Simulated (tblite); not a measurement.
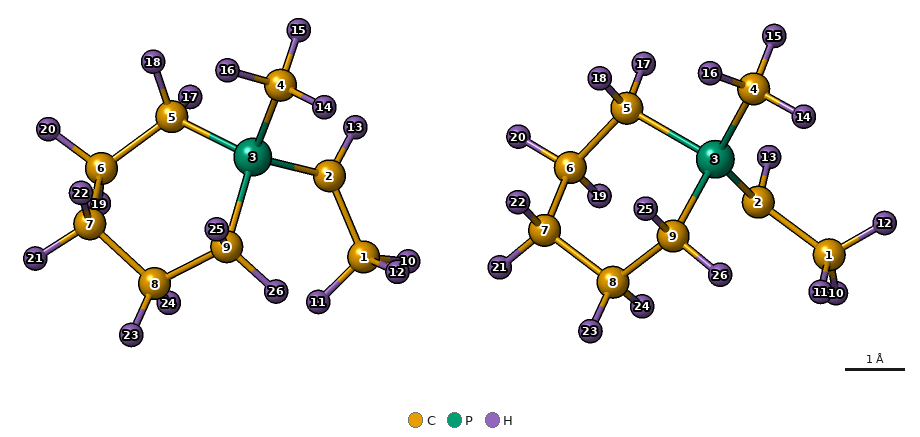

Two geometries of C8H17P, drawn at one scale. One is the start of a relaxation, the other its converged end. Style: ball-and-stick. Shown at a tilt.

The calculation used GFN2-xTB geometry optimisation, gas phase (tblite 0.8.0). 

Question: Which of the two is the end point?

Answer: The right one is the relaxed one. The largest move after the best rigid fit is that of H12, 1.31 Å. Largest moves by element: H 1.31 Å, C 0.80 Å, P 0.06 Å. Among the contacts that change: P3–C4 1.816 → 1.895 Å, C2–P3 1.640 → 1.714 Å, C4–H16 1.134 → 1.088 Å, P3–C5 1.789 → 1.828 Å. Among the angles between lasting bonds that change: C2–P3–C4 108.8° → 132.6°, C5–P3–C9 112.3° → 101.4°, P3–C2–H13 118.0° → 109.1°. Groups turn about P3–C5 by about 40°, P3–C9 by about 35°, C5–C6 by about 30°. After 117 geometry steps the energy has fallen by 32.4 kcal/mol. Cost: 0.99 s on 1 thread of Arm Neoverse V2 (shared host).
